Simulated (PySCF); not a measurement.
# C₄H₅BF₂: core binding energies at several levels of theory, part 3 of 4

PySCF 2.14.0. Atoms count from 0.

## Step 7: X-ray photoelectron lines: HF, X2C

The job: settings as JSON, then the geometry in Å.

```
{"job": {"kind": "xps", "xc": "HF"}, "charge": 0, "multiplicity": 1}
F      2.655472    -1.287363     0.746279
B      2.052507    -0.171196     0.369257
F      2.814589     0.899855     0.221522
C      0.536211    -0.113467     0.106193
C     -0.442204    -1.045625     0.163614
C     -1.540594    -0.107607    -0.250856
C     -0.428919     0.978460    -0.325113
H     -0.434555    -2.109814     0.420374
H     -2.325562     0.067771     0.503825
H     -2.035557    -0.346549    -1.207160
H     -0.251319     1.394072    -1.329943
H     -0.544834     1.816343     0.380791
```

Method: delta-SCF UKS HF, pcX-2 on the ionised atom, pcseg-1 elsewhere, spin-free X2C.

The program printed:

```text
ground state, core basis on atom 0 (F), 154 functions
  cycle   1  E = -378.11464262  |g| = 6.65e-01
  cycle   2  E = -378.20706767  |g| = 3.50e-01
  cycle   3  E = -378.22626351  |g| = 7.15e-02
  cycle   4  E = -378.22779747  |g| = 1.24e-02
  cycle   5  E = -378.22785359  |g| = 3.56e-03
  cycle   6  E = -378.22785820  |g| = 1.46e-03
  cycle   7  E = -378.22785899  |g| = 2.76e-04
  E(ground) = -378.22785899 Eh
hole in F 1s of atom 0
  cycle   1  E = -351.89991673  |g| = 2.56e+00
  cycle   2  E = -352.57200248  |g| = 1.13e+00
  cycle   3  E = -352.77661229  |g| = 8.27e-02
  cycle   4  E = -352.77850279  |g| = 2.25e-02
  cycle   5  E = -352.77878227  |g| = 1.20e-02
  cycle   6  E = -352.77889292  |g| = 3.33e-03
  cycle   7  E = -352.77890638  |g| = 9.35e-04
  cycle   8  E = -352.77890776  |g| = 4.82e-04
  E(ion) = -352.77890776 Eh   <S^2> = 0.7604   hole on atom = 1.000   binding energy = 692.501 eV
ground state, core basis on atom 1 (B), 154 functions
  cycle   1  E = -378.17643462  |g| = 6.14e-02
  cycle   2  E = -378.17682177  |g| = 3.55e-02
  cycle   3  E = -378.17700446  |g| = 3.04e-03
  cycle   4  E = -378.17700648  |g| = 6.80e-04
  cycle   5  E = -378.17700662  |g| = 3.15e-04
  E(ground) = -378.17700662 Eh
hole in B 1s of atom 1
  cycle   1  E = -370.46829390  |g| = 1.15e+00
  cycle   2  E = -370.70187686  |g| = 5.80e-01
  cycle   3  E = -370.82552078  |g| = 1.79e-01
  cycle   4  E = -370.83985354  |g| = 3.42e-02
  cycle   5  E = -370.84089614  |g| = 1.54e-02
  cycle   6  E = -370.84159459  |g| = 1.05e-02
  cycle   7  E = -370.84208699  |g| = 9.39e-03
  cycle   8  E = -370.84246664  |g| = 9.31e-03
  cycle   9  E = -370.84261155  |g| = 9.36e-03
  cycle  10  E = -370.84149573  |g| = 9.08e-03
[... 30 cycles left out ...]
  cycle  41  E = -370.84034429  |g| = 1.69e-02
  cycle  42  E = -370.83815109  |g| = 2.24e-02
  cycle  43  E = -370.83801315  |g| = 2.20e-02
  cycle  44  E = -370.83827989  |g| = 2.38e-02
  cycle  45  E = -370.83828747  |g| = 2.41e-02
  cycle  46  E = -370.83835967  |g| = 2.49e-02
  cycle  47  E = -370.83840627  |g| = 2.43e-02
  cycle  48  E = -370.83798241  |g| = 2.56e-02
  cycle  49  E = -370.83841605  |g| = 2.44e-02
  cycle  50  E = -370.83846239  |g| = 2.47e-02
hole again with damping 0.5
  cycle   1  E = -370.46829390  |g| = 1.15e+00
  cycle   2  E = -370.70187686  |g| = 5.80e-01
  cycle   3  E = -370.83656146  |g| = 7.85e-02
  cycle   4  E = -370.83891389  |g| = 4.46e-02
  cycle   5  E = -370.83988592  |g| = 2.97e-02
  cycle   6  E = -370.84089727  |g| = 1.58e-02
  cycle   7  E = -370.84151429  |g| = 1.12e-02
  cycle   8  E = -370.84206550  |g| = 9.35e-03
  cycle   9  E = -370.84244307  |g| = 9.31e-03
  cycle  10  E = -370.84276110  |g| = 9.40e-03
[... 60 cycles left out ...]
  cycle  71  E = -370.83723775  |g| = 1.56e-02
  cycle  72  E = -370.83761786  |g| = 1.56e-02
  cycle  73  E = -370.83746247  |g| = 1.39e-02
  cycle  74  E = -370.83842748  |g| = 1.37e-02
  cycle  75  E = -370.83689286  |g| = 1.86e-02
  cycle  76  E = -370.83693711  |g| = 1.73e-02
  cycle  77  E = -370.83704995  |g| = 1.69e-02
  cycle  78  E = -370.83670354  |g| = 1.82e-02
  cycle  79  E = -370.83631951  |g| = 1.99e-02
  cycle  80  E = -370.83808802  |g| = 1.05e-02
hole again, all orbitals by overlap
  cycle   1  E = -370.46829390  |g| = 1.15e+00
  cycle   2  E = -370.70187686  |g| = 5.80e-01
  cycle   3  E = -370.83656146  |g| = 7.85e-02
  cycle   4  E = -370.83891389  |g| = 4.46e-02
  cycle   5  E = -370.83988592  |g| = 2.97e-02
  cycle   6  E = -370.84089727  |g| = 1.58e-02
  cycle   7  E = -370.84151429  |g| = 1.12e-02
  cycle   8  E = -370.84206550  |g| = 9.35e-03
  cycle   9  E = -370.84244307  |g| = 9.31e-03
  cycle  10  E = -370.84276110  |g| = 9.40e-03
[... 60 cycles left out ...]
  cycle  71  E = -370.83723775  |g| = 1.56e-02
  cycle  72  E = -370.83761786  |g| = 1.56e-02
  cycle  73  E = -370.83746247  |g| = 1.39e-02
  cycle  74  E = -370.83842748  |g| = 1.37e-02
  cycle  75  E = -370.83689286  |g| = 1.86e-02
  cycle  76  E = -370.83693711  |g| = 1.73e-02
  cycle  77  E = -370.83704995  |g| = 1.69e-02
  cycle  78  E = -370.83670354  |g| = 1.82e-02
  cycle  79  E = -370.83631951  |g| = 1.99e-02
  cycle  80  E = -370.83808802  |g| = 1.05e-02
  E(ion) = -370.83808802 Eh   <S^2> = 0.8093   hole on atom = 1.000   binding energy = 199.702 eV
ground state, core basis on atom 3 (C), 154 functions
  cycle   1  E = -378.17696634  |g| = 3.45e-02
  cycle   2  E = -378.17713902  |g| = 1.06e-02
  cycle   3  E = -378.17715984  |g| = 4.74e-03
  cycle   4  E = -378.17716472  |g| = 6.64e-04
  cycle   5  E = -378.17716498  |g| = 2.50e-04
  E(ground) = -378.17716498 Eh
hole in C 1s of atom 3
  cycle   1  E = -366.94652634  |g| = 1.51e+00
  cycle   2  E = -367.23910382  |g| = 9.06e-01
  cycle   3  E = -367.51129756  |g| = 1.36e-01
  cycle   4  E = -367.51986074  |g| = 3.92e-02
  cycle   5  E = -367.52100260  |g| = 2.07e-02
  cycle   6  E = -367.52200628  |g| = 1.37e-02
  cycle   7  E = -367.52272395  |g| = 9.55e-03
  cycle   8  E = -367.52316406  |g| = 7.24e-03
  cycle   9  E = -367.52351304  |g| = 3.64e-03
  cycle  10  E = -367.52363070  |g| = 1.18e-03
  cycle  11  E = -367.52363636  |g| = 4.40e-04
  E(ion) = -367.52363636 Eh   <S^2> = 0.8820   hole on atom = 1.000   binding energy = 289.897 eV
ground state, core basis on atom 4 (C), 154 functions
  cycle   1  E = -378.17679787  |g| = 2.89e-02
  cycle   2  E = -378.17689679  |g| = 8.23e-03
  cycle   3  E = -378.17691028  |g| = 4.22e-03
  cycle   4  E = -378.17691457  |g| = 3.57e-04
  E(ground) = -378.17691457 Eh
hole in C 1s of atom 4
  cycle   1  E = -366.90831687  |g| = 1.50e+00
  cycle   2  E = -367.17223098  |g| = 9.60e-01
  cycle   3  E = -367.47964180  |g| = 1.43e-01
  cycle   4  E = -367.49029980  |g| = 4.62e-02
  cycle   5  E = -367.49210044  |g| = 2.64e-02
  cycle   6  E = -367.49400970  |g| = 2.05e-02
  cycle   7  E = -367.49576724  |g| = 1.77e-02
  cycle   8  E = -367.49742497  |g| = 1.56e-02
  cycle   9  E = -367.50010123  |g| = 8.44e-03
  cycle  10  E = -367.50068404  |g| = 2.53e-03
  cycle  11  E = -367.50070187  |g| = 1.18e-03
  cycle  12  E = -367.50070559  |g| = 4.64e-04
  E(ion) = -367.50070559 Eh   <S^2> = 1.1215   hole on atom = 1.000   binding energy = 290.514 eV
ground state, core basis on atom 5 (C), 154 functions
  cycle   1  E = -378.17584041  |g| = 2.78e-02
  cycle   2  E = -378.17593346  |g| = 4.87e-03
  cycle   3  E = -378.17594026  |g| = 2.40e-03
  cycle   4  E = -378.17594174  |g| = 4.30e-04
  E(ground) = -378.17594174 Eh
hole in C 1s of atom 5
  cycle   1  E = -366.92619628  |g| = 1.50e+00
  cycle   2  E = -367.26462758  |g| = 8.05e-01
  cycle   3  E = -367.47814425  |g| = 1.14e-01
  cycle   4  E = -367.48388268  |g| = 2.90e-02
  cycle   5  E = -367.48453511  |g| = 1.72e-02
  cycle   6  E = -367.48502939  |g| = 1.03e-02
  cycle   7  E = -367.48533292  |g| = 4.11e-03
  cycle   8  E = -367.48538385  |g| = 2.77e-03
  cycle   9  E = -367.48540859  |g| = 2.54e-03
  cycle  10  E = -367.48542722  |g| = 2.56e-03
[... 30 cycles left out ...]
  cycle  41  E = -367.48498657  |g| = 7.92e-04
  cycle  42  E = -367.48498259  |g| = 8.03e-04
  cycle  43  E = -367.48503907  |g| = 9.96e-04
  cycle  44  E = -367.48500339  |g| = 8.39e-04
  cycle  45  E = -367.48499374  |g| = 8.16e-04
  cycle  46  E = -367.48478575  |g| = 2.31e-03
  cycle  47  E = -367.48494517  |g| = 9.03e-04
  cycle  48  E = -367.48488882  |g| = 1.32e-03
  cycle  49  E = -367.48489594  |g| = 1.26e-03
  cycle  50  E = -367.48488919  |g| = 1.32e-03
hole again with damping 0.5
  cycle   1  E = -366.92619628  |g| = 1.50e+00
  cycle   2  E = -367.26462758  |g| = 8.05e-01
  cycle   3  E = -367.47700188  |g| = 1.32e-01
  cycle   4  E = -367.48285999  |g| = 4.62e-02
  cycle   5  E = -367.48369824  |g| = 2.94e-02
  cycle   6  E = -367.48449602  |g| = 1.74e-02
  cycle   7  E = -367.48496134  |g| = 1.14e-02
  cycle   8  E = -367.48531922  |g| = 4.44e-03
  cycle   9  E = -367.48538825  |g| = 2.71e-03
  cycle  10  E = -367.48541233  |g| = 2.55e-03
[... 60 cycles left out ...]
  cycle  71  E = -367.48489200  |g| = 1.28e-03
  cycle  72  E = -367.48487308  |g| = 1.44e-03
  cycle  73  E = -367.48487311  |g| = 1.44e-03
  cycle  74  E = -367.48481983  |g| = 1.92e-03
  cycle  75  E = -367.48481722  |g| = 1.94e-03
  cycle  76  E = -367.48480290  |g| = 2.07e-03
  cycle  77  E = -367.48483902  |g| = 1.75e-03
  cycle  78  E = -367.48485487  |g| = 1.60e-03
  cycle  79  E = -367.48475482  |g| = 2.48e-03
  cycle  80  E = -367.48502464  |g| = 8.68e-04
hole again, all orbitals by overlap
  cycle   1  E = -366.92619628  |g| = 1.50e+00
  cycle   2  E = -367.26462758  |g| = 8.05e-01
  cycle   3  E = -367.47700188  |g| = 1.32e-01
  cycle   4  E = -367.48285999  |g| = 4.62e-02
  cycle   5  E = -367.48369824  |g| = 2.94e-02
  cycle   6  E = -367.48449602  |g| = 1.74e-02
  cycle   7  E = -367.48496134  |g| = 1.14e-02
  cycle   8  E = -367.48531922  |g| = 4.44e-03
  cycle   9  E = -367.48538825  |g| = 2.71e-03
  cycle  10  E = -367.48541233  |g| = 2.55e-03
[... 60 cycles left out ...]
  cycle  71  E = -367.48489200  |g| = 1.28e-03
  cycle  72  E = -367.48487308  |g| = 1.44e-03
  cycle  73  E = -367.48487311  |g| = 1.44e-03
  cycle  74  E = -367.48481983  |g| = 1.92e-03
  cycle  75  E = -367.48481722  |g| = 1.94e-03
  cycle  76  E = -367.48480290  |g| = 2.07e-03
  cycle  77  E = -367.48483902  |g| = 1.75e-03
  cycle  78  E = -367.48485487  |g| = 1.60e-03
  cycle  79  E = -367.48475482  |g| = 2.48e-03
  cycle  80  E = -367.48502464  |g| = 8.68e-04
  E(ion) = -367.48502464 Eh   <S^2> = 0.8475   hole on atom = 1.000   binding energy = 290.915 eV
ground state, core basis on atom 6 (C), 154 functions
  cycle   1  E = -378.17586845  |g| = 2.78e-02
  cycle   2  E = -378.17595776  |g| = 6.09e-03
  cycle   3  E = -378.17596531  |g| = 3.08e-03
  cycle   4  E = -378.17596785  |g| = 5.16e-04
  cycle   5  E = -378.17596796  |g| = 1.75e-04
  E(ground) = -378.17596796 Eh
hole in C 1s of atom 6
  cycle   1  E = -366.93021416  |g| = 1.50e+00
  cycle   2  E = -367.26544922  |g| = 8.13e-01
  cycle   3  E = -367.48311687  |g| = 1.13e-01
  cycle   4  E = -367.48877386  |g| = 2.54e-02
  cycle   5  E = -367.48941917  |g| = 1.67e-02
  cycle   6  E = -367.48986544  |g| = 1.03e-02
  cycle   7  E = -367.49016333  |g| = 3.77e-03
  cycle   8  E = -367.49020554  |g| = 2.18e-03
  cycle   9  E = -367.49021886  |g| = 1.85e-03
  cycle  10  E = -367.49023284  |g| = 1.78e-03
  cycle  11  E = -367.49025302  |g| = 1.74e-03
  cycle  12  E = -367.49029408  |g| = 1.67e-03
  cycle  13  E = -367.49041849  |g| = 1.44e-03
  cycle  14  E = -367.49053119  |g| = 1.00e-03
  cycle  15  E = -367.49053183  |g| = 7.70e-04
  cycle  16  E = -367.49054448  |g| = 8.89e-04
  cycle  17  E = -367.49054750  |g| = 1.45e-04
  E(ion) = -367.49054750 Eh   <S^2> = 0.8529   hole on atom = 1.000   binding energy = 290.765 eV
```

Run time: 2.4 min. Hardware: 1 thread of Arm Neoverse V2, shared host; peak memory 0.53 GiB.

Why it failed: The run did not converge. Numbers from the part that failed are no properties of the molecule.

## Step 8: Core-electron binding energies: SCAN, X2C

The job, as its differences from that of step 7:

```diff
@@ -1,2 +1,2 @@
-{"job": {"kind": "xps", "xc": "HF"}, "charge": 0, "multiplicity": 1}
+{"job": {"kind": "xps", "basis": "pcX-1"}, "charge": 0, "multiplicity": 1}
 F      2.655472    -1.287363     0.746279
```

Level: delta-SCF UKS SCAN, pcX-1 on the ionised atom, pcseg-1 elsewhere, spin-free X2C.

The program printed:

```text
ground state, core basis on atom 0 (F), 133 functions
  cycle   1  E = -379.96946770  |g| = 7.39e-01
  cycle   2  E = -379.84565716  |g| = 1.16e+00
  cycle   3  E = -380.06441787  |g| = 8.16e-02
  cycle   4  E = -380.06558741  |g| = 4.13e-02
  cycle   5  E = -380.06594870  |g| = 7.07e-03
  cycle   6  E = -380.06595231  |g| = 5.66e-03
  cycle   7  E = -380.06595894  |g| = 1.60e-03
  cycle   8  E = -380.06595858  |g| = 7.77e-04
  cycle   9  E = -380.06595930  |g| = 1.24e-04
  E(ground) = -380.06860977 Eh
hole in F 1s of atom 0
  cycle   1  E = -353.71078141  |g| = 2.57e+00
  cycle   2  E = -353.56266642  |g| = 2.11e+00
  cycle   3  E = -354.45246309  |g| = 5.03e-01
  cycle   4  E = -354.44546261  |g| = 4.79e-01
  cycle   5  E = -354.57449667  |g| = 9.18e-02
  cycle   6  E = -354.57822225  |g| = 5.46e-02
  cycle   7  E = -354.57951532  |g| = 8.26e-03
  cycle   8  E = -354.57954277  |g| = 4.60e-03
  cycle   9  E = -354.57955305  |g| = 1.33e-03
  cycle  10  E = -354.57955275  |g| = 3.32e-04
  E(ion) = -354.58941108 Eh   <S^2> = 0.7559   hole on atom = 1.000   binding energy = 693.324 eV
ground state, core basis on atom 1 (B), 133 functions
  cycle   1  E = -380.06974835  |g| = 3.91e-02
  cycle   2  E = -380.06941372  |g| = 5.74e-02
  cycle   3  E = -380.06991890  |g| = 7.82e-03
  cycle   4  E = -380.06992247  |g| = 4.76e-03
  cycle   5  E = -380.06992734  |g| = 9.30e-04
  cycle   6  E = -380.06992642  |g| = 3.99e-04
  E(ground) = -380.07090799 Eh
hole in B 1s of atom 1
  cycle   1  E = -372.37163746  |g| = 1.16e+00
  cycle   2  E = -371.09037470  |g| = 1.81e+00
  cycle   3  E = -372.58588324  |g| = 5.08e-01
  cycle   4  E = -372.65708047  |g| = 4.11e-01
  cycle   5  E = -372.75224928  |g| = 1.30e-01
  cycle   6  E = -372.75902538  |g| = 4.22e-02
  cycle   7  E = -372.75987933  |g| = 1.47e-02
  cycle   8  E = -372.75999121  |g| = 1.29e-02
  cycle   9  E = -372.76007645  |g| = 5.25e-03
  cycle  10  E = -372.76011352  |g| = 3.38e-03
  cycle  11  E = -372.76012729  |g| = 2.03e-03
  cycle  12  E = -372.76013281  |g| = 6.24e-04
  cycle  13  E = -372.76013223  |g| = 2.80e-04
  E(ion) = -372.76430341 Eh   <S^2> = 0.8395   hole on atom = 1.000   binding energy = 198.823 eV
ground state, core basis on atom 3 (C), 133 functions
  cycle   1  E = -380.06954834  |g| = 3.43e-02
  cycle   2  E = -380.06905180  |g| = 5.40e-02
  cycle   3  E = -380.06972029  |g| = 1.36e-02
  cycle   4  E = -380.06976474  |g| = 5.09e-03
  cycle   5  E = -380.06977257  |g| = 1.20e-03
  cycle   6  E = -380.06977184  |g| = 3.07e-04
  E(ground) = -380.07005012 Eh
hole in C 1s of atom 3
  cycle   1  E = -368.82633518  |g| = 1.52e+00
  cycle   2  E = -367.88926673  |g| = 1.98e+00
  cycle   3  E = -369.29081024  |g| = 5.01e-01
  cycle   4  E = -369.36774535  |g| = 2.80e-01
  cycle   5  E = -369.39950555  |g| = 7.58e-02
  cycle   6  E = -369.40203515  |g| = 1.99e-02
  cycle   7  E = -369.40223257  |g| = 6.98e-03
  cycle   8  E = -369.40226528  |g| = 4.12e-03
  cycle   9  E = -369.40227746  |g| = 2.31e-03
  cycle  10  E = -369.40228433  |g| = 9.40e-04
  cycle  11  E = -369.40228608  |g| = 5.92e-04
  cycle  12  E = -369.40228612  |g| = 3.20e-04
  E(ion) = -369.40182386 Eh   <S^2> = 0.7860   hole on atom = 1.000   binding energy = 290.297 eV
ground state, core basis on atom 4 (C), 133 functions
  cycle   1  E = -380.06910168  |g| = 5.61e-02
  cycle   2  E = -380.06560574  |g| = 1.26e-01
  cycle   3  E = -380.06982602  |g| = 9.20e-03
  cycle   4  E = -380.06984771  |g| = 4.49e-03
  cycle   5  E = -380.06985463  |g| = 1.18e-03
  cycle   6  E = -380.06985333  |g| = 4.07e-04
  E(ground) = -380.06976165 Eh
hole in C 1s of atom 4
  cycle   1  E = -368.79920368  |g| = 1.51e+00
  cycle   2  E = -367.84398366  |g| = 1.98e+00
  cycle   3  E = -369.27088613  |g| = 4.83e-01
  cycle   4  E = -369.33923113  |g| = 2.92e-01
  cycle   5  E = -369.37835145  |g| = 9.45e-02
  cycle   6  E = -369.38238105  |g| = 3.18e-02
  cycle   7  E = -369.38281007  |g| = 9.53e-03
  cycle   8  E = -369.38293037  |g| = 6.11e-03
  cycle   9  E = -369.38299321  |g| = 4.43e-03
  cycle  10  E = -369.38303920  |g| = 3.74e-03
  cycle  11  E = -369.38305541  |g| = 2.15e-03
  cycle  12  E = -369.38306141  |g| = 7.71e-04
  cycle  13  E = -369.38306324  |g| = 2.66e-04
  E(ion) = -369.38279930 Eh   <S^2> = 0.8238   hole on atom = 1.000   binding energy = 290.807 eV
ground state, core basis on atom 5 (C), 133 functions
  cycle   1  E = -380.06905762  |g| = 4.56e-02
  cycle   2  E = -380.06793340  |g| = 7.70e-02
  cycle   3  E = -380.06946306  |g| = 1.65e-02
  cycle   4  E = -380.06953240  |g| = 5.19e-03
  cycle   5  E = -380.06953898  |g| = 8.23e-04
  cycle   6  E = -380.06954040  |g| = 3.84e-04
  E(ground) = -380.06904053 Eh
hole in C 1s of atom 5
  cycle   1  E = -368.81002866  |g| = 1.51e+00
  cycle   2  E = -368.08375384  |g| = 1.85e+00
  cycle   3  E = -369.29304586  |g| = 4.15e-01
  cycle   4  E = -369.30316662  |g| = 3.51e-01
  cycle   5  E = -369.37166552  |g| = 6.53e-02
  cycle   6  E = -369.37368282  |g| = 1.86e-02
  cycle   7  E = -369.37383895  |g| = 6.67e-03
  cycle   8  E = -369.37386322  |g| = 4.05e-03
  cycle   9  E = -369.37387425  |g| = 2.34e-03
  cycle  10  E = -369.37388320  |g| = 1.30e-03
  cycle  11  E = -369.37389040  |g| = 1.19e-03
  cycle  12  E = -369.37389489  |g| = 9.43e-04
  cycle  13  E = -369.37390360  |g| = 7.10e-04
  cycle  14  E = -369.37391188  |g| = 4.33e-04
  E(ion) = -369.37242444 Eh   <S^2> = 0.7748   hole on atom = 1.000   binding energy = 291.070 eV
ground state, core basis on atom 6 (C), 133 functions
  cycle   1  E = -380.06908146  |g| = 4.49e-02
  cycle   2  E = -380.06867023  |g| = 5.89e-02
  cycle   3  E = -380.06951864  |g| = 5.94e-03
  cycle   4  E = -380.06951395  |g| = 7.50e-03
  cycle   5  E = -380.06952873  |g| = 6.25e-04
  cycle   6  E = -380.06952943  |g| = 2.41e-04
  E(ground) = -380.06902273 Eh
hole in C 1s of atom 6
  cycle   1  E = -368.81407451  |g| = 1.51e+00
  cycle   2  E = -368.08053176  |g| = 1.86e+00
  cycle   3  E = -369.31103180  |g| = 3.92e-01
  cycle   4  E = -369.33401590  |g| = 2.88e-01
  cycle   5  E = -369.37542613  |g| = 7.06e-02
  cycle   6  E = -369.37788452  |g| = 1.63e-02
  cycle   7  E = -369.37799578  |g| = 8.23e-03
  cycle   8  E = -369.37802386  |g| = 3.84e-03
  cycle   9  E = -369.37803343  |g| = 1.80e-03
  cycle  10  E = -369.37803933  |g| = 9.03e-04
  cycle  11  E = -369.37804106  |g| = 5.98e-04
  cycle  12  E = -369.37804358  |g| = 4.39e-04
  E(ion) = -369.37668588 Eh   <S^2> = 0.7710   hole on atom = 1.000   binding energy = 290.953 eV
```

It took 39 s on 1 thread of Arm Neoverse V2, shared host; peak memory 0.53 GiB.

Binding energies by hole, beside the orbital energy of the ground state; the difference holds orbital relaxation and, for a density functional, its self-interaction error:

| hole | stands for | environment | ΔSCF (eV) | −ε (eV) | ⟨S²⟩ |
| --- | --- | --- | --- | --- | --- |
| F1s on F0 | F0, F2 | fluorine bonded to B | 693.32 | 666.6 | 0.756 |
| B1s on B1 | B1 | boron bonded to C, 2 F | 198.82 | 182.5 | 0.839 |
| C1s on C3 | C3 | fully substituted alkene carbon | 290.30 | 273.6 | 0.786 |
| C1s on C4 | C4 | alkene CH | 290.81 | 274.3 | 0.824 |
| C1s on C5 | C5 | allylic sp3 CH2 | 291.07 | 274.0 | 0.775 |
| C1s on C6 | C6 | allylic sp3 CH2 | 290.95 | 273.9 | 0.771 |

Each hole run stands for the others of its class of like atoms.

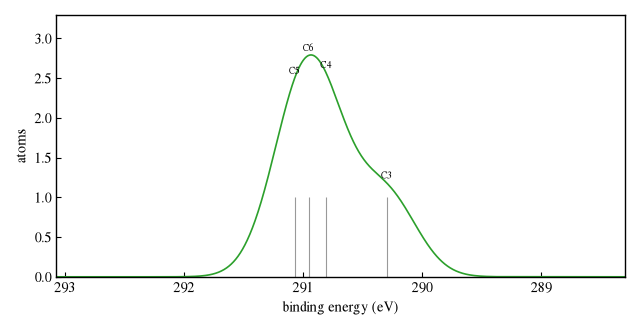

The C1s photoelectron lines, weighted by the number of atoms. Lines are broadened to a width of 0.60 eV (Gaussian).

(Continued in part 4 of 4.)
